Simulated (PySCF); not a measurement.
# C3H7FOSi: core binding energies at several levels of theory, part 3 of 4

PySCF 2.14.0. Atoms count from 0. Earlier steps stand in the parts before.

## (7) X-ray photoelectron lines: HF, X2C

What the job is given:

```
{"job": {"kind": "xps", "xc": "HF"}, "charge": 0, "multiplicity": 1}
C     -0.702771    -1.954194     0.446245
C     -0.286246    -0.738745     0.093431
C     -0.734049    -0.039386    -1.158809
F     -1.585488    -0.807351    -1.891754
O      0.590714    -0.038401     0.852166
Si     1.238597     1.501020     0.788946
H     -0.346319    -2.419548     1.366178
H     -1.403195    -2.485308    -0.196433
H     -1.240846     0.908652    -0.893441
H      0.147942     0.214492    -1.776835
H      1.984687     1.715287    -0.488194
H      2.163528     1.590968     1.947060
H      0.165549     2.535430     0.895995
```

Method: delta-SCF UKS HF, pcX-2 on the ionised atom, pcseg-1 elsewhere, spin-free X2C.

Log:

```text
ground state, core basis on atom 0 (C), 154 functions
  cycle   1  E = -581.42128838  |g| = 7.10e-01
  cycle   2  E = -581.51938343  |g| = 4.02e-01
  cycle   3  E = -581.55030008  |g| = 7.09e-02
  cycle   4  E = -581.55194600  |g| = 1.45e-02
  cycle   5  E = -581.55202385  |g| = 4.43e-03
  cycle   6  E = -581.55203279  |g| = 1.53e-03
  cycle   7  E = -581.55203452  |g| = 8.51e-04
  cycle   8  E = -581.55203486  |g| = 2.23e-04
  E(ground) = -581.55203486 Eh
hole in C 1s of atom 0
  cycle   1  E = -570.33269540  |g| = 1.49e+00
  cycle   2  E = -570.67674784  |g| = 8.27e-01
  cycle   3  E = -570.89887578  |g| = 1.19e-01
  cycle   4  E = -570.90567706  |g| = 4.18e-02
  cycle   5  E = -570.90681410  |g| = 2.07e-02
  cycle   6  E = -570.90771283  |g| = 1.24e-02
  cycle   7  E = -570.90810815  |g| = 7.95e-03
  cycle   8  E = -570.90836993  |g| = 5.16e-03
  cycle   9  E = -570.90850911  |g| = 2.14e-03
  cycle  10  E = -570.90852872  |g| = 9.64e-04
  cycle  11  E = -570.90853189  |g| = 4.21e-04
  E(ion) = -570.90853189 Eh   <S^2> = 0.8293   hole on atom = 1.000   binding energy = 289.624 eV
ground state, core basis on atom 1 (C), 154 functions
  cycle   1  E = -581.55771478  |g| = 3.27e-02
  cycle   2  E = -581.55785197  |g| = 8.38e-03
  cycle   3  E = -581.55786580  |g| = 4.22e-03
  cycle   4  E = -581.55786984  |g| = 4.65e-04
  E(ground) = -581.55786984 Eh
hole in C 1s of atom 1
  cycle   1  E = -570.24340926  |g| = 1.50e+00
  cycle   2  E = -570.51473718  |g| = 9.43e-01
  cycle   3  E = -570.80139792  |g| = 1.49e-01
  cycle   4  E = -570.81211489  |g| = 4.31e-02
  cycle   5  E = -570.81381323  |g| = 2.64e-02
  cycle   6  E = -570.81553376  |g| = 2.14e-02
  cycle   7  E = -570.81728478  |g| = 1.88e-02
  cycle   8  E = -570.81966598  |g| = 1.61e-02
  cycle   9  E = -570.82239803  |g| = 6.45e-03
  cycle  10  E = -570.82262396  |g| = 2.30e-03
  cycle  11  E = -570.82264197  |g| = 1.02e-03
  cycle  12  E = -570.82264257  |g| = 5.21e-04
  cycle  13  E = -570.82264303  |g| = 2.45e-04
  E(ion) = -570.82264303 Eh   <S^2> = 1.1122   hole on atom = 1.000   binding energy = 292.120 eV
ground state, core basis on atom 2 (C), 154 functions
  cycle   1  E = -581.55548761  |g| = 3.31e-02
  cycle   2  E = -581.55564763  |g| = 7.54e-03
  cycle   3  E = -581.55566192  |g| = 3.61e-03
  cycle   4  E = -581.55566498  |g| = 7.46e-04
  cycle   5  E = -581.55566529  |g| = 3.50e-04
  E(ground) = -581.55566529 Eh
hole in C 1s of atom 2
  cycle   1  E = -570.21776610  |g| = 1.49e+00
  cycle   2  E = -570.55569302  |g| = 7.95e-01
  cycle   3  E = -570.74989859  |g| = 1.55e-01
  cycle   4  E = -570.75843702  |g| = 4.77e-02
  cycle   5  E = -570.75954610  |g| = 1.86e-02
  cycle   6  E = -570.76015996  |g| = 1.17e-02
  cycle   7  E = -570.76054946  |g| = 5.66e-03
  cycle   8  E = -570.76063795  |g| = 3.24e-03
  cycle   9  E = -570.76067364  |g| = 2.48e-03
  cycle  10  E = -570.76069748  |g| = 2.17e-03
  cycle  11  E = -570.76072209  |g| = 2.06e-03
  cycle  12  E = -570.76074123  |g| = 2.04e-03
  cycle  13  E = -570.76076349  |g| = 2.02e-03
  cycle  14  E = -570.76080634  |g| = 2.00e-03
  cycle  15  E = -570.76108667  |g| = 1.51e-03
  cycle  16  E = -570.76112906  |g| = 9.13e-04
  cycle  17  E = -570.76114508  |g| = 9.17e-04
  cycle  18  E = -570.76113369  |g| = 9.88e-04
  cycle  19  E = -570.76115753  |g| = 1.61e-04
  cycle  20  E = -570.76115792  |g| = 5.08e-05
  E(ion) = -570.76115792 Eh   <S^2> = 0.8774   hole on atom = 1.000   binding energy = 293.734 eV
ground state, core basis on atom 3 (F), 154 functions
  cycle   1  E = -581.60478118  |g| = 3.93e-02
  cycle   2  E = -581.60487621  |g| = 9.23e-03
  cycle   3  E = -581.60488708  |g| = 4.96e-03
  cycle   4  E = -581.60489075  |g| = 6.15e-04
  cycle   5  E = -581.60489096  |g| = 1.91e-04
  E(ground) = -581.60489096 Eh
hole in F 1s of atom 3
  cycle   1  E = -555.28498276  |g| = 2.56e+00
  cycle   2  E = -555.95310229  |g| = 1.16e+00
  cycle   3  E = -556.17013125  |g| = 8.61e-02
  cycle   4  E = -556.17206968  |g| = 2.23e-02
  cycle   5  E = -556.17232771  |g| = 1.27e-02
  cycle   6  E = -556.17242568  |g| = 3.75e-03
  cycle   7  E = -556.17243745  |g| = 1.23e-03
  cycle   8  E = -556.17243872  |g| = 4.97e-04
  E(ion) = -556.17243872 Eh   <S^2> = 0.7613   hole on atom = 1.000   binding energy = 692.052 eV
ground state, core basis on atom 4 (O), 154 functions
  cycle   1  E = -581.58671225  |g| = 6.30e-02
  cycle   2  E = -581.58711242  |g| = 3.28e-02
  cycle   3  E = -581.58727667  |g| = 5.07e-03
  cycle   4  E = -581.58728142  |g| = 8.10e-04
  cycle   5  E = -581.58728158  |g| = 3.19e-04
  E(ground) = -581.58728158 Eh
hole in O 1s of atom 4
  cycle   1  E = -560.99054239  |g| = 2.21e+00
  cycle   2  E = -561.50875982  |g| = 1.18e+00
  cycle   3  E = -561.81149465  |g| = 1.11e-01
  cycle   4  E = -561.81541239  |g| = 2.81e-02
  cycle   5  E = -561.81583563  |g| = 1.35e-02
  cycle   6  E = -561.81602119  |g| = 5.69e-03
  cycle   7  E = -561.81605485  |g| = 1.87e-03
  cycle   8  E = -561.81606043  |g| = 1.05e-03
  cycle   9  E = -561.81606336  |g| = 9.18e-04
  cycle  10  E = -561.81606627  |g| = 8.90e-04
  cycle  11  E = -561.81607023  |g| = 8.76e-04
  cycle  12  E = -561.81607998  |g| = 8.49e-04
  cycle  13  E = -561.81612274  |g| = 7.09e-04
  cycle  14  E = -561.81616652  |g| = 4.45e-04
  cycle  15  E = -561.81616466  |g| = 3.40e-04
  E(ion) = -561.81616466 Eh   <S^2> = 0.7874   hole on atom = 1.000   binding energy = 537.999 eV
ground state, core basis on atom 5 (Si), 165 functions
  cycle   1  E = -581.62403709  |g| = 8.44e-02
  cycle   2  E = -581.62443059  |g| = 3.09e-02
  cycle   3  E = -581.62457237  |g| = 1.16e-02
  cycle   4  E = -581.62459792  |g| = 9.45e-04
  cycle   5  E = -581.62459830  |g| = 3.49e-04
  E(ground) = -581.62459830 Eh
hole in Si 1s of atom 5
  cycle   1  E = -512.63956230  |g| = 4.31e+00
  cycle   2  E = -513.58570276  |g| = 9.90e-01
  cycle   3  E = -513.67401705  |g| = 9.18e-02
  cycle   4  E = -513.67608510  |g| = 3.62e-02
  cycle   5  E = -513.67660430  |g| = 8.15e-03
  cycle   6  E = -513.67665616  |g| = 3.40e-03
  cycle   7  E = -513.67667398  |g| = 1.81e-03
  cycle   8  E = -513.67668105  |g| = 8.31e-04
  cycle   9  E = -513.67668247  |g| = 4.00e-04
  E(ion) = -513.67668247 Eh   <S^2> = 0.7543   hole on atom = 1.000   binding energy = 1848.957 eV
hole in Si 2p of atom 5
  cycle   1  E = -577.35482717  |g| = 1.20e+00
  cycle   2  E = -577.63924208  |g| = 3.79e-01
  cycle   3  E = -577.66317615  |g| = 3.84e-02
  cycle   4  E = -577.66378536  |g| = 1.96e-02
  cycle   5  E = -577.66398961  |g| = 6.93e-03
  cycle   6  E = -577.66404906  |g| = 3.65e-03
  cycle   7  E = -577.66407354  |g| = 1.72e-03
  cycle   8  E = -577.66407968  |g| = 7.86e-04
  cycle   9  E = -577.66408066  |g| = 3.57e-04
  E(ion) = -577.66408066 Eh   <S^2> = 0.7571   hole on atom = 1.002   binding energy = 107.771 eV
  2p3/2 = 107.560 eV   2p1/2 = 108.155 eV
```

Run time: 70 s. Hardware: 1 thread of Arm Neoverse N1, shared host; peak memory 0.56 GiB.

Binding energies by hole, beside the orbital energy of the ground state; the difference holds orbital relaxation and, for a density functional, its self-interaction error:

```csv
hole,stands for,environment,ΔSCF (eV; 2p as the shell's mean),−ε (eV),⟨S²⟩
C1s on C0,C0,β carbon of an enol-ether or enamine type C=C,289.62,305.3,0.829
C1s on C1,C1,alkene carbon bearing oxygen,292.12 (doubtful),307.9,1.112
C1s on C2,C2,allylic sp3 CH2 bonded to F,293.73 (doubtful),308.5,0.877
F1s on F3,F3,fluorine on an sp3 carbon,692.05,716.2,0.761
O1s on O4,O4,"oxygen bonded to C, Si",538.00,560.5,0.787
Si1s on Si5,Si5,"silicon bonded to O, 3 H",1848.96,1877.2,0.754
Si2p on Si5,Si5,"silicon bonded to O, 3 H",107.76,116.2,0.757
```

Doubtful: the ion did not converge, its hole moved, or its ⟨S²⟩ is well above 0.75.

With the spin-orbit splitting: Si5 2p3/2 107.56, 2p1/2 108.15 eV. The table gives each 2p level as the mean over the whole 2p shell (two parts 2p3/2, one part 2p1/2), which differs a little from the single hole in the log.

## (8) Core holes by ΔSCF: SCAN, X2C

The job, as its differences from that of step 7:

```diff
@@ -1,2 +1,2 @@
-{"job": {"kind": "xps", "xc": "HF"}, "charge": 0, "multiplicity": 1}
+{"job": {"kind": "xps", "basis": "pcX-1"}, "charge": 0, "multiplicity": 1}
 C     -0.702771    -1.954194     0.446245
```

Level: delta-SCF UKS SCAN, pcX-1 on the ionised atom, pcseg-1 elsewhere, spin-free X2C.

Log:

```text
ground state, core basis on atom 0 (C), 133 functions
  cycle   1  E = -583.52109679  |g| = 7.19e-01
  cycle   2  E = -583.30431779  |g| = 1.27e+00
  cycle   3  E = -583.61847097  |g| = 1.19e-01
  cycle   4  E = -583.62095365  |g| = 5.71e-02
  cycle   5  E = -583.62155259  |g| = 2.27e-02
  cycle   6  E = -583.62166185  |g| = 9.54e-03
  cycle   7  E = -583.62168168  |g| = 1.68e-03
  cycle   8  E = -583.62168518  |g| = 8.06e-04
  cycle   9  E = -583.62168609  |g| = 1.75e-04
  E(ground) = -583.65810170 Eh
hole in C 1s of atom 0
  cycle   1  E = -572.39698627  |g| = 1.50e+00
  cycle   2  E = -571.66215749  |g| = 1.82e+00
  cycle   3  E = -572.86840740  |g| = 4.94e-01
  cycle   4  E = -572.90312671  |g| = 4.17e-01
  cycle   5  E = -572.96967924  |g| = 7.21e-02
  cycle   6  E = -572.97176299  |g| = 2.00e-02
  cycle   7  E = -572.97196300  |g| = 5.07e-03
  cycle   8  E = -572.97198423  |g| = 3.09e-03
  cycle   9  E = -572.97199241  |g| = 2.16e-03
  cycle  10  E = -572.97199393  |g| = 7.51e-04
  cycle  11  E = -572.97199602  |g| = 2.55e-04
  E(ion) = -573.00844931 Eh   <S^2> = 0.7782   hole on atom = 1.000   binding energy = 289.792 eV
ground state, core basis on atom 1 (C), 133 functions
  cycle   1  E = -583.62137143  |g| = 5.36e-02
  cycle   2  E = -583.61872111  |g| = 1.11e-01
  cycle   3  E = -583.62201341  |g| = 1.18e-02
  cycle   4  E = -583.62203704  |g| = 6.83e-03
  cycle   5  E = -583.62204411  |g| = 1.31e-03
  cycle   6  E = -583.62204540  |g| = 3.63e-04
  E(ground) = -583.65857175 Eh
hole in C 1s of atom 1
  cycle   1  E = -572.30680255  |g| = 1.51e+00
  cycle   2  E = -570.80437946  |g| = 2.31e+00
  cycle   3  E = -572.73322566  |g| = 5.57e-01
  cycle   4  E = -572.76342593  |g| = 4.84e-01
  cycle   5  E = -572.87041338  |g| = 1.04e-01
  cycle   6  E = -572.87459354  |g| = 3.98e-02
  cycle   7  E = -572.87537597  |g| = 1.29e-02
  cycle   8  E = -572.87566838  |g| = 8.12e-03
  cycle   9  E = -572.87584434  |g| = 7.93e-03
  cycle  10  E = -572.87594568  |g| = 3.21e-03
  cycle  11  E = -572.87597351  |g| = 1.48e-03
  cycle  12  E = -572.87597654  |g| = 6.47e-04
  cycle  13  E = -572.87597683  |g| = 2.82e-04
  E(ion) = -572.91160610 Eh   <S^2> = 0.8490   hole on atom = 1.000   binding energy = 292.440 eV
ground state, core basis on atom 2 (C), 133 functions
  cycle   1  E = -583.62016180  |g| = 4.26e-02
  cycle   2  E = -583.61957934  |g| = 6.34e-02
  cycle   3  E = -583.62049474  |g| = 1.36e-02
  cycle   4  E = -583.62053554  |g| = 6.30e-03
  cycle   5  E = -583.62054396  |g| = 1.90e-03
  cycle   6  E = -583.62054539  |g| = 2.28e-04
  E(ground) = -583.65660325 Eh
hole in C 1s of atom 2
  cycle   1  E = -572.28390363  |g| = 1.50e+00
  cycle   2  E = -569.44030363  |g| = 2.62e+00
  cycle   3  E = -572.47612612  |g| = 9.41e-01
  cycle   4  E = -572.75331939  |g| = 4.53e-01
  cycle   5  E = -572.81953810  |g| = 1.56e-01
  cycle   6  E = -572.82284969  |g| = 1.20e-01
  cycle   7  E = -572.83068660  |g| = 1.65e-02
  cycle   8  E = -572.83081105  |g| = 8.17e-03
  cycle   9  E = -572.83084644  |g| = 3.56e-03
  cycle  10  E = -572.83085752  |g| = 2.18e-03
  cycle  11  E = -572.83086564  |g| = 1.28e-03
  cycle  12  E = -572.83087083  |g| = 9.96e-04
  cycle  13  E = -572.83087602  |g| = 8.23e-04
  cycle  14  E = -572.83088676  |g| = 4.81e-04
  E(ion) = -572.86806720 Eh   <S^2> = 0.7745   hole on atom = 1.000   binding energy = 293.571 eV
ground state, core basis on atom 3 (F), 133 functions
  cycle   1  E = -583.61831904  |g| = 4.51e-02
  cycle   2  E = -583.61809837  |g| = 4.66e-02
  cycle   3  E = -583.61857480  |g| = 1.53e-02
  cycle   4  E = -583.61860513  |g| = 8.82e-03
  cycle   5  E = -583.61862185  |g| = 2.22e-03
  cycle   6  E = -583.61862265  |g| = 2.92e-04
  E(ground) = -583.65636197 Eh
hole in F 1s of atom 3
  cycle   1  E = -557.27695952  |g| = 2.57e+00
  cycle   2  E = -555.89381024  |g| = 2.51e+00
  cycle   3  E = -557.51988346  |g| = 1.10e+00
  cycle   4  E = -558.09323251  |g| = 3.75e-01
  cycle   5  E = -558.12513314  |g| = 2.08e-01
  cycle   6  E = -558.14187521  |g| = 5.87e-02
  cycle   7  E = -558.14323443  |g| = 1.65e-02
  cycle   8  E = -558.14332876  |g| = 8.09e-03
  cycle   9  E = -558.14336057  |g| = 2.50e-03
  cycle  10  E = -558.14336483  |g| = 3.58e-04
  E(ion) = -558.18718183 Eh   <S^2> = 0.7563   hole on atom = 1.000   binding energy = 693.052 eV
ground state, core basis on atom 4 (O), 133 functions
  cycle   1  E = -583.62450591  |g| = 3.78e-02
  cycle   2  E = -583.62419729  |g| = 5.40e-02
  cycle   3  E = -583.62464605  |g| = 9.85e-03
  cycle   4  E = -583.62465089  |g| = 8.16e-03
  cycle   5  E = -583.62466591  |g| = 8.22e-04
  cycle   6  E = -583.62466677  |g| = 1.60e-04
  E(ground) = -583.65809967 Eh
hole in O 1s of atom 4
  cycle   1  E = -562.99607608  |g| = 2.23e+00
  cycle   2  E = -562.24834332  |g| = 2.32e+00
  cycle   3  E = -563.60732695  |g| = 6.70e-01
  cycle   4  E = -563.66457539  |g| = 5.44e-01
  cycle   5  E = -563.81700172  |g| = 7.39e-02
  cycle   6  E = -563.81894390  |g| = 2.56e-02
  cycle   7  E = -563.81924957  |g| = 8.55e-03
  cycle   8  E = -563.81927824  |g| = 4.87e-03
  cycle   9  E = -563.81928803  |g| = 1.43e-03
  cycle  10  E = -563.81929235  |g| = 9.84e-04
  cycle  11  E = -563.81929891  |g| = 8.27e-04
  cycle  12  E = -563.81930481  |g| = 5.87e-04
  cycle  13  E = -563.81930870  |g| = 2.90e-04
  E(ion) = -563.85498961 Eh   <S^2> = 0.7641   hole on atom = 1.000   binding energy = 538.870 eV
ground state, core basis on atom 5 (Si), 145 functions
  cycle   1  E = -583.71933360  |g| = 1.83e-01
  cycle   2  E = -583.71935114  |g| = 4.19e-02
  cycle   3  E = -583.71919665  |g| = 4.29e-02
  cycle   4  E = -583.71949120  |g| = 1.28e-02
  cycle   5  E = -583.71951797  |g| = 1.67e-03
  cycle   6  E = -583.71952076  |g| = 5.39e-04
  cycle   7  E = -583.71951906  |g| = 7.53e-05
  E(ground) = -583.71454866 Eh
hole in Si 1s of atom 5
  cycle   1  E = -514.75155079  |g| = 4.35e+00
  cycle   2  E = -513.75867609  |g| = 2.35e+00
  cycle   3  E = -513.04192508  |g| = 2.06e+00
  cycle   4  E = -515.67977538  |g| = 4.96e-01
  cycle   5  E = -515.71008346  |g| = 4.72e-01
  cycle   6  E = -515.78929855  |g| = 1.24e-01
  cycle   7  E = -515.79701541  |g| = 3.75e-02
  cycle   8  E = -515.79737256  |g| = 2.79e-02
  cycle   9  E = -515.79775141  |g| = 3.97e-03
  cycle  10  E = -515.79775828  |g| = 1.60e-03
  cycle  11  E = -515.79776035  |g| = 4.85e-04
  E(ion) = -515.80106782 Eh   <S^2> = 0.7522   hole on atom = 1.000   binding energy = 1848.020 eV
hole in Si 2p of atom 5
  cycle   1  E = -579.40859085  |g| = 1.22e+00
  cycle   2  E = -578.17017397  |g| = 1.47e+00
  cycle   3  E = -579.32054983  |g| = 8.38e-01
  cycle   4  E = -579.68466926  |g| = 2.42e-01
  cycle   5  E = -579.69286649  |g| = 2.55e-01
  cycle   6  E = -579.72043822  |g| = 4.55e-02
  cycle   7  E = -579.72129537  |g| = 2.28e-02
  cycle   8  E = -579.72149372  |g| = 9.25e-03
  cycle   9  E = -579.72153265  |g| = 1.92e-03
  cycle  10  E = -579.72153430  |g| = 5.38e-04
  cycle  11  E = -579.72153485  |g| = 2.54e-04
  E(ion) = -579.72809695 Eh   <S^2> = 0.7512   hole on atom = 1.002   binding energy = 108.477 eV
  2p3/2 = 108.212 eV   2p1/2 = 108.836 eV
```

Run time: 78 s. Hardware: 1 thread of Arm Neoverse N1, shared host; peak memory 0.56 GiB.

The holes in one table. −ε is the ground-state orbital energy:

```csv
hole,stands for,environment,ΔSCF (eV; 2p as the shell's mean),−ε (eV),⟨S²⟩
C1s on C0,C0,β carbon of an enol-ether or enamine type C=C,289.79,273.1,0.778
C1s on C1,C1,alkene carbon bearing oxygen,292.44,275.5,0.849
C1s on C2,C2,allylic sp3 CH2 bonded to F,293.57,276.1,0.775
F1s on F3,F3,fluorine on an sp3 carbon,693.05,666.3,0.756
O1s on O4,O4,"oxygen bonded to C, Si",538.87,517.3,0.764
Si1s on Si5,Si5,"silicon bonded to O, 3 H",1848.02,1794.5,0.752
Si2p on Si5,Si5,"silicon bonded to O, 3 H",108.42,97.3,0.751
```

With the spin-orbit splitting: Si5 2p3/2 108.21, 2p1/2 108.84 eV. The table gives each 2p level as the mean over the whole 2p shell (two parts 2p3/2, one part 2p1/2), which differs a little from the single hole in the log.

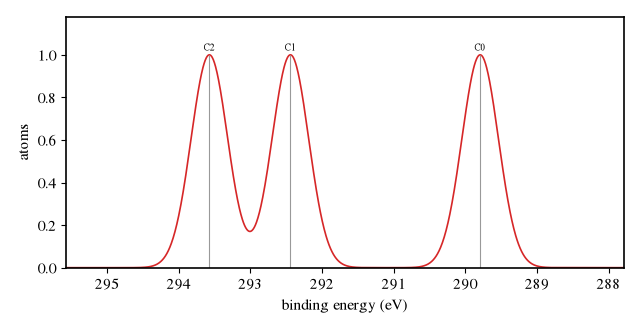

The C1s photoelectron lines, weighted by the number of atoms. Lines are broadened to a width of 0.60 eV (Gaussian).

(Part 3 of 4 ends here.)
